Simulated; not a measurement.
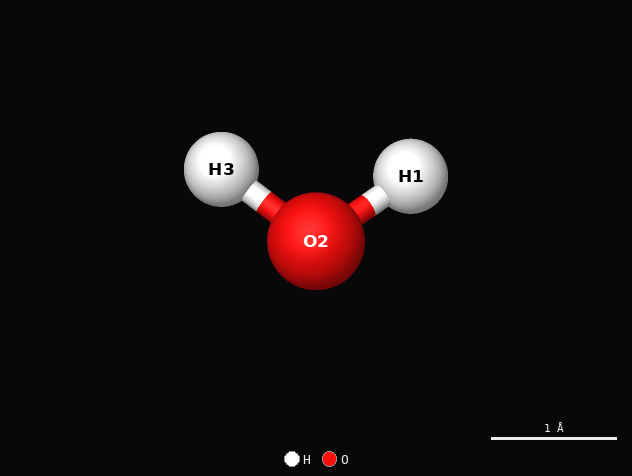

The atoms are numbered. The computed structure is the end point of a PBE0-D4/def2-TZVP optimisation.

Question: How are the neighbours of atom 2 arranged?

Answer: O2 has 2 neighbours (H1 at 0.96, H3 at 0.96 Å); the arrangement is bent.

Run time: the PBE0-D4/def2-TZVP relaxation behind this (3 atoms in its input) took 0.55 s of wall time on 8 threads of Arm Neoverse V2. The host was shared, so the time is rough. The program was a development build.
